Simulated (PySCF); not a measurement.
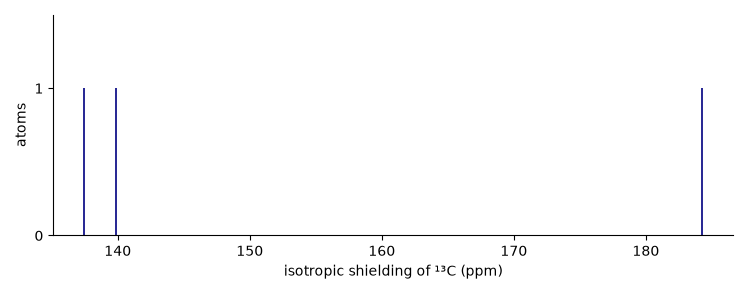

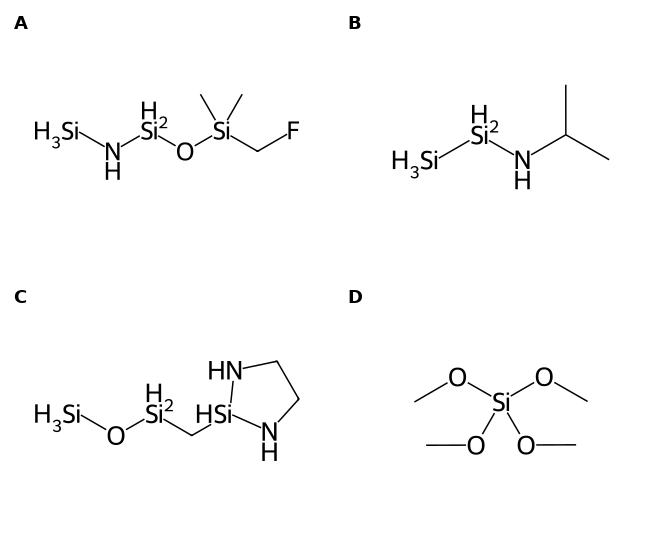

The sticks are computed shieldings of one of the molecules, for one fixed geometry (GFN2-xTB) with near-equal lines merged to their mean. Low shielding means a high chemical shift. Method: GIAO PBE0/pcSseg-1 NMR shielding, non-relativistic, gas phase (PySCF 2.14.0).

**Match the spectrum to a structure.**

C, `[SiH3]O[SiH2]C[SiH]1NCCN1`. Its 3 C atoms give lines at 137.5, 139.9, 184.3 ppm.

The geometry is semi-empirical. Around Si such bond lengths and angles can be off by a tenth of an ångström or more and by several degrees, and values that hang on the shape move with them.

Run times: 4 timed runs behind this (PBE0/pcSseg-1 NMR shielding; inputs of 19 to 23 atoms) needed 22 to 64 s of wall time each, on one thread (processor not recorded).
